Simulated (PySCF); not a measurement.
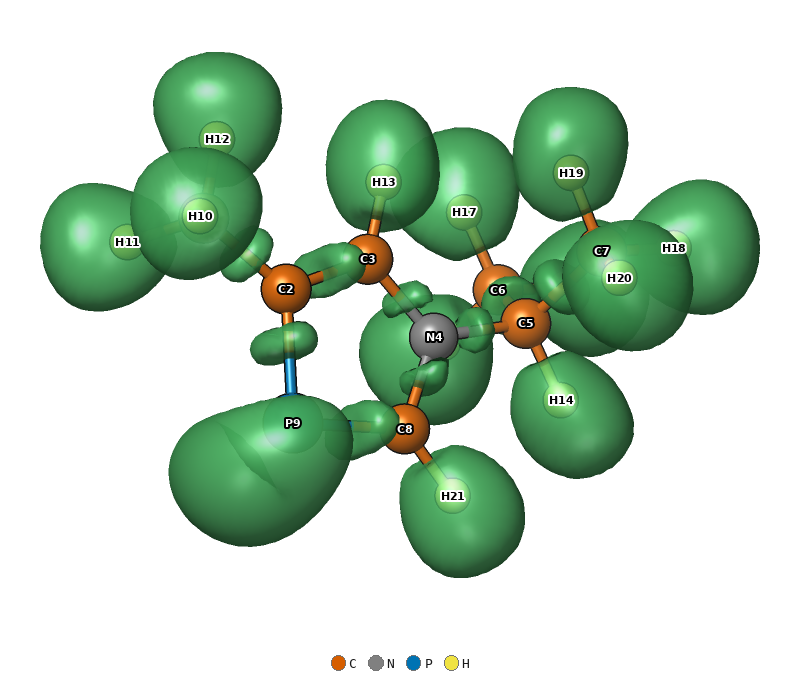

Figure 1: C$_{7}$H$_{12}$NP (SMILES Cc1cn(C(C)C)cp1). Isosurface of the electron localisation function at 0.85 (green), seen at a tilt. Only the valence region is drawn (cores and ρ < 0.01 e/Å³ removed).

Geometry: PBE0-D3(BJ)/def2-SVP.

All numbers below come from PySCF, PBE0/pcSseg-1, SCF density, gas phase, non-relativistic.

The calculation's input:

```
{"job": {"kind": "nmr", "xc": "PBE0", "basis": "pcSseg-1"}, "charge": 0, "multiplicity": 1}
C      3.310783     0.023522     0.964361
C      2.091636     0.603747     0.316985
C      0.836680     0.050840     0.397526
N     -0.126716     0.756084    -0.272544
C     -1.533889     0.355226    -0.324041
C     -1.699139    -0.980608    -1.035954
C     -2.159505     0.366138     1.064132
C      0.360398     1.865318    -0.883533
P      2.055797     2.096015    -0.658019
H      3.762946     0.726806     1.681710
H      4.087831    -0.220351     0.222524
H      3.071246    -0.901152     1.511391
H      0.557157    -0.861179     0.927080
H     -2.025920     1.131604    -0.929912
H     -1.227349    -0.955108    -2.028740
H     -2.766507    -1.215031    -1.163118
H     -1.241959    -1.799938    -0.460407
H     -3.239467     0.167324     0.996716
H     -1.715739    -0.407370     1.709286
H     -2.014717     1.341623     1.550281
H     -0.335708     2.491727    -1.443324
```

Run with:

```sh
OMP_NUM_THREADS=1 python probes_run.py task.json out
```

**Identify the bonds, lone pairs and shells in this picture.**

The ELF exceeds this value in four regions between bonded C–C atoms (shared pairs), three regions between bonded C–N atoms (shared pairs), two regions between bonded C–P atoms (shared pairs), twelve regions around hydrogen nuclei and one lobe on P, pointing away from the bonds (lone pairs).

Values along some short contacts:
C–N (1.36 Å): the ELF peaks at about 0.90 between the atoms; a covalent bond. C–C (1.37 Å): the ELF peaks at about 0.95 between the atoms, as expected for a covalent bond.

The PBE0/pcSseg-1 NMR shielding run behind this (21 atoms in its input) needed 95 s on one thread of Arm Neoverse N1, with a peak memory of 1 GiB. The host was shared with other jobs.
